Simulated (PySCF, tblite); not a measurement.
# C5H12BNSi: geometry, infrared bands and NMR shifts, part 2 of 2

tblite 0.8.0 and PySCF 2.14.0. Atoms count from 0. Earlier steps stand in the parts before.

## 4. NMR shieldings: PBE0/pcSseg-1

The job: settings as JSON, then the geometry in Å.

```
{"job": {"kind": "nmr", "xc": "PBE0", "basis": "pcSseg-1"}, "charge": 0, "multiplicity": 1}
C      3.879941    -0.507367    -0.179914
C      2.637165     0.203721    -0.228590
N      1.636805     0.773425    -0.260204
B      0.256133     1.279651    -0.150555
C     -0.394998     0.257164     0.930290
C     -0.665482    -1.207588     0.527291
Si    -2.216056    -0.226957     0.949804
C     -3.399756     0.293372    -0.429430
H      3.687651    -1.569682    -0.025056
H      4.486246    -0.130565     0.644030
H      4.425570    -0.374771    -1.114702
H     -0.210030     1.196073    -1.244988
H      0.336682     2.400667     0.246138
H      0.063931     0.328791     1.914759
H     -0.461220    -1.451076    -0.507417
H     -0.279681    -1.971380     1.191281
H     -2.862279    -0.496734     2.233900
H     -2.848231     0.547572    -1.328263
H     -4.101428    -0.499029    -0.674817
H     -3.976113     1.165392    -0.135379
```

With the program's defaults for keys left out, this is: GIAO PBE0/pcSseg-1 NMR shielding, non-relativistic, gas phase.

The log of the run:

```text
coarse grid: 16648 points
cycle   1  E = -566.1072113273  dE =  9.432e-01  |g| = 6.756e-01  |ddm| = 3.942e+00
cycle   2  E = -565.7825770667  dE =  3.246e-01  |g| = 1.327e+00  |ddm| = 1.877e+00
cycle   3  E = -566.2334656499  dE = -4.509e-01  |g| = 2.121e-01  |ddm| = 1.263e+00
cycle   4  E = -566.2421241800  dE = -8.659e-03  |g| = 8.305e-02  |ddm| = 1.679e-01
cycle   5  E = -566.2434248517  dE = -1.301e-03  |g| = 2.875e-02  |ddm| = 7.214e-02
cycle   6  E = -566.2436314470  dE = -2.066e-04  |g| = 5.330e-03  |ddm| = 2.801e-02
cycle   7  E = -566.2436387047  dE = -7.258e-06  |g| = 9.829e-04  |ddm| = 5.932e-03
final grid: 154632 points
cycle   8  E = -566.2880166566  dE = -4.576e-05  |g| = 8.588e-03  |ddm| = 3.233e-02
cycle   9  E = -566.2880050742  dE =  1.158e-05  |g| = 1.090e-02  |ddm| = 1.704e-02
cycle  10  E = -566.2880347468  dE = -2.967e-05  |g| = 2.290e-03  |ddm| = 1.066e-02
cycle  11  E = -566.2880359364  dE = -1.190e-06  |g| = 5.558e-04  |ddm| = 1.797e-03
cycle  12  E = -566.2880359956  dE = -5.920e-08  |g| = 1.937e-04  |ddm| = 4.916e-04
cycle  13  E = -566.2880360041  dE = -8.476e-09  |g| = 4.462e-05  |ddm| = 1.749e-04
cycle  14  E = -566.2880360046  dE = -5.141e-10  |g| = 1.020e-05  |ddm| = 5.263e-05
converged SCF energy = -566.2880360046

GIAO shielding tensors (ppm)
atom      isotropic    diamagn.    paramagn.     s11        s22        s33       span
  0 C      184.352     248.983     -64.631    176.094    176.967    199.995     23.900
  1 C       68.856     274.437    -205.581    -18.864    -13.458    238.891    257.755
  2 N       24.771     333.484    -308.713   -137.848   -119.617    331.779    469.628
  3 B      132.439     189.839     -57.400    118.211    135.795    143.311     25.100
  4 C      175.672     255.505     -79.833    147.256    178.032    201.727     54.471
  5 C      184.987     255.154     -70.167    155.419    188.892    210.650     55.231
  6 Si     461.196     883.131    -421.935    342.920    369.522    671.146    328.226
  7 C      195.972     253.196     -57.224    187.160    195.153    205.602     18.443
  8 H       29.039      29.833      -0.794     23.555     28.076     35.486     11.931
  9 H       29.265      25.825       3.440     24.326     27.095     36.374     12.048
 10 H       29.289      25.388       3.901     24.332     26.825     36.710     12.378
 11 H       30.201      32.626      -2.425     25.490     32.179     32.935      7.445
 12 H       29.506      30.292      -0.787     24.885     30.131     33.501      8.616
 13 H       31.471      34.631      -3.160     26.432     28.601     39.379     12.947
 14 H       31.699      35.476      -3.777     27.685     28.376     39.035     11.350
 15 H       31.218      33.699      -2.481     26.055     27.044     40.554     14.499
 16 H       28.545      30.964      -2.419     22.655     26.375     36.607     13.952
 17 H       31.946      33.399      -1.453     25.490     31.005     39.342     13.852
 18 H       31.382      28.857       2.525     26.281     28.563     39.301     13.020
 19 H       31.452      29.151       2.301     26.549     28.461     39.346     12.797
```

It took 74 s on 1 thread of Arm Neoverse N1, shared host; peak memory 0.93 GiB.

Shifts follow as δ = σ(reference) − σ, with reference shieldings (ppm) from runs at the same level and on the same kind of geometry: ¹H TMS 31.72, ¹³C TMS 186.9, ²⁹Si TMS 349.2, ¹⁵N NH3 267.7, ¹¹B BF3·OEt2 100.1. The references are single molecules in the gas phase, so shifts against H2O, NH3, PH3, H3PO4 or CFCl3 are not on the usual liquid scales and can be off by tens of ppm. Atoms listed in one row are averaged.

```tsv
atoms	environment	σ (ppm)	δ (ppm)	δ scaled to CDCl3
C1	nitrilium-type carbon	68.9	118.1	113.3
C4	three-membered-ring carbon	175.7	11.3	9.1
C0	methyl carbon α to a nitrile	184.4	2.6	0.6
C5	three-membered-ring carbon	185.0	1.9	0.0
C7	methyl carbon bonded to Si	196.0	-9.0	-10.7
H16	hydrogen on a silicon bonded to 3 C, in a 3-membered ring	28.55	3.17	–
H8, H9, H10	hydrogen on a methyl carbon α to a nitrile	29.20	2.52	2.48
H12	hydrogen on a boron bonded to C, N	29.51	2.21	–
H11	hydrogen on a boron bonded to C, N	30.20	1.52	–
H15	hydrogen on a three-membered-ring carbon	31.22	0.50	0.58
H13	hydrogen on a three-membered-ring carbon	31.47	0.25	0.34
H17, H18, H19	hydrogen on a methyl carbon bonded to Si	31.59	0.12	0.22
H14	hydrogen on a three-membered-ring carbon	31.70	0.02	0.12
N2	donor nitrogen of a Lewis adduct	24.8	243.0	–
B3	boron bonded to C, N, 2 H	132.4	-32.4	–
Si6	silicon bonded to 3 C, H, in a 3-membered ring	461.2	-112.0	–
```

The scaled column applies a straight-line fit of computed shieldings to shifts measured in CDCl3 (root-mean-square error 0.16 ppm for H, 1.9 ppm for C).

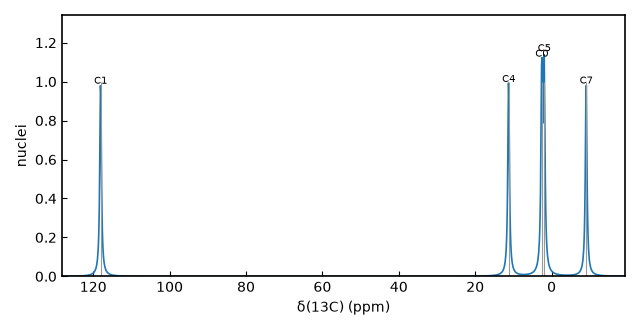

¹³C lines at the computed shifts, without couplings. Lines are broadened to a width of 0.51 ppm (Lorentzian).

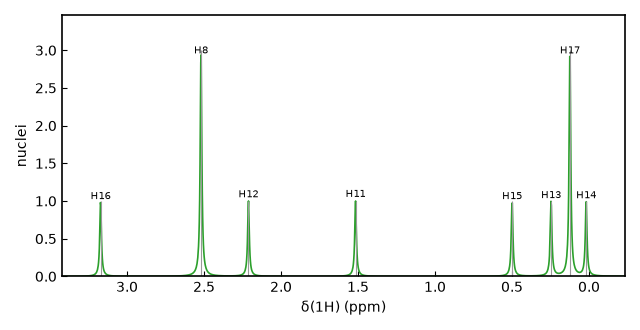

¹H lines at the computed shifts, without couplings. Lines are broadened to a width of 0.01 ppm (Lorentzian).

The run also stored atomic charges by several schemes (e):

```tsv
atoms	Mulliken	IAO	Hirshfeld	ESP fit
C0	-0.18	-0.45	-0.07	-0.54
C1	0.17	0.21	0.17	0.44
N2	-0.28	0.04	0.00	-0.10
B3	0.16	-0.25	-0.05	-0.28
C4	-0.61	-0.44	-0.18	-0.15
C5	-0.45	-0.54	-0.19	-0.67
Si6	0.67	0.79	0.32	0.37
C7	-0.62	-0.71	-0.21	-0.39
```

Mulliken charges:

C0 -0.18; C1 0.17; N2 -0.28; B3 0.16; C4 -0.61; C5 -0.45; Si6 0.67; C7 -0.62; H8 0.18; H9 0.18; H10 0.18; H11 -0.07; H12 -0.04; H13 0.12; H14 0.13; H15 0.12; H16 -0.08; H17 0.15; H18 0.14; H19 0.14

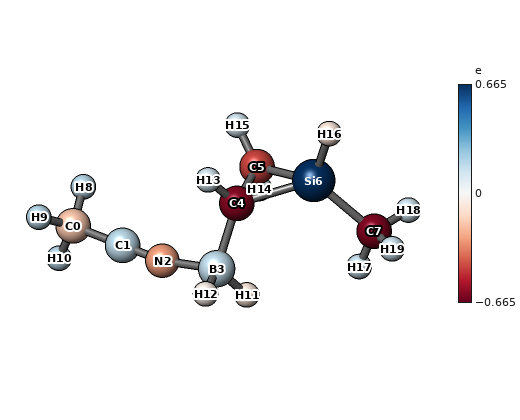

Mulliken charges, as colours on the atoms.

Mayer bond orders: C0–C1 1.05, C1–N2 2.62, N2–B3 0.71, B3–C4 0.85, C4–C5 0.88, C5–Si6 0.95, Si6–C7 0.96, Si6–C4 0.95.

Ring of atoms C4, C5, Si6: NICS(0) -27.1, NICS(1) -7.7, NICS(1)zz -15.4 ppm (means of both faces).

In rings of three or four atoms NICS is ruled by the nearby σ bonds, so it says little on aromaticity.

Orbitals, density, ELF and potential are computed afterwards from the orbital file.

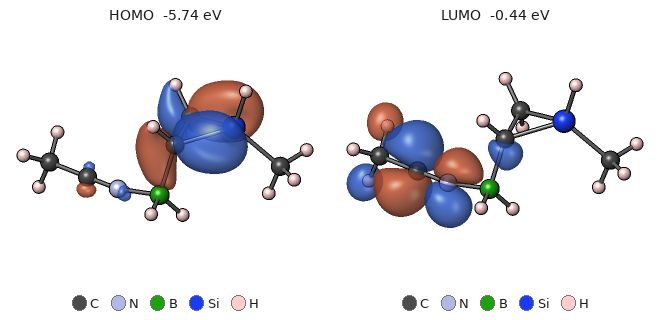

Frontier orbitals at PBE0/pcSseg-1; each surface holds 70 % of the orbital's density, blue and red mark the sign.

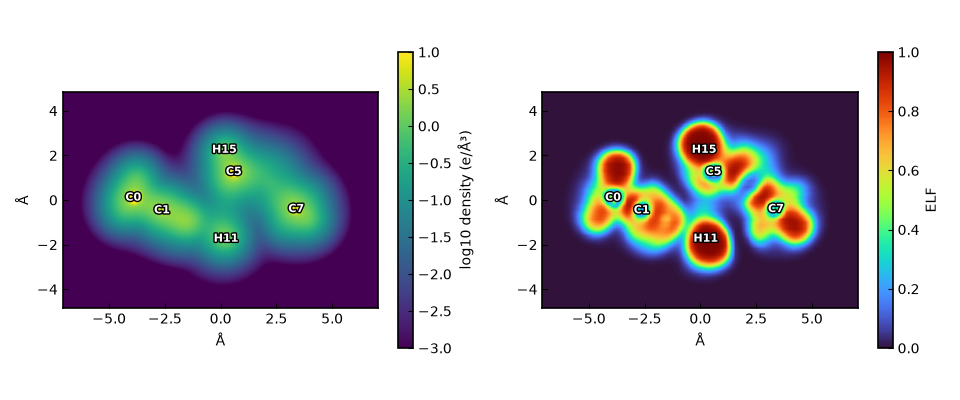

Density (left) and ELF (right) in a plane through or near 6 of the atoms.

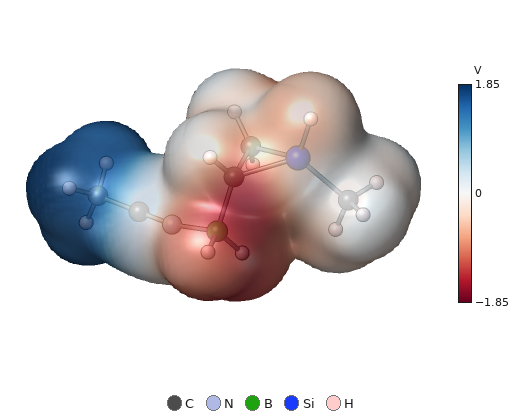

The potential that a unit positive charge feels on the 0.002 e/bohr³ surface, from -1.50 to 1.85 V.

## 5. Summary of results

What follows sums up all 2 parts.

```
                                                              quantity                                               value
                             strongest single infrared mode (GFN2-xTB)                               2249 cm⁻¹, 384 km/mol
                                          zero-point energy (GFN2-xTB)                                       97.7 kcal/mol
                                ¹³C shifts against TMS (PBE0/pcSseg-1)                     118.1, 11.3, 2.6, 1.9, -9.0 ppm
¹H shifts against TMS (PBE0/pcSseg-1, means over atoms taken as alike)  3.17, 2.52, 2.21, 1.52, 0.50, 0.25, 0.12, 0.02 ppm
                                ¹⁵N shifts against NH3 (PBE0/pcSseg-1)                                           243.0 ppm
                           ¹¹B shifts against BF3·OEt2 (PBE0/pcSseg-1)                                           -32.4 ppm
                               ²⁹Si shifts against TMS (PBE0/pcSseg-1)                                          -112.0 ppm
                                 surface potential, least and greatest                                  -1.50 V and 1.85 V
```

Over 259 steps the energy fell by 0.635 eV; of the close pairs, C4–Si6 changed most, 1.830 to 1.884 Å. All 54 modes are real, so the xTB geometry is a minimum. The strongest single mode, at 2249 cm⁻¹, moves mainly H16. GFN2-xTB is a fitted tight-binding method: band positions and strengths are rough. Its intensities can rank the bands wrongly. At PBE0/pcSseg-1: Shielding is most anisotropic at N2 (span 470 ppm, paramagnetic term -309 ppm). At PBE0/pcSseg-1, counted by nearest atom on the grid, the HOMO lies on Si6 28 %; C4 24 %, the LUMO on C1 38 %; N2 29 %.
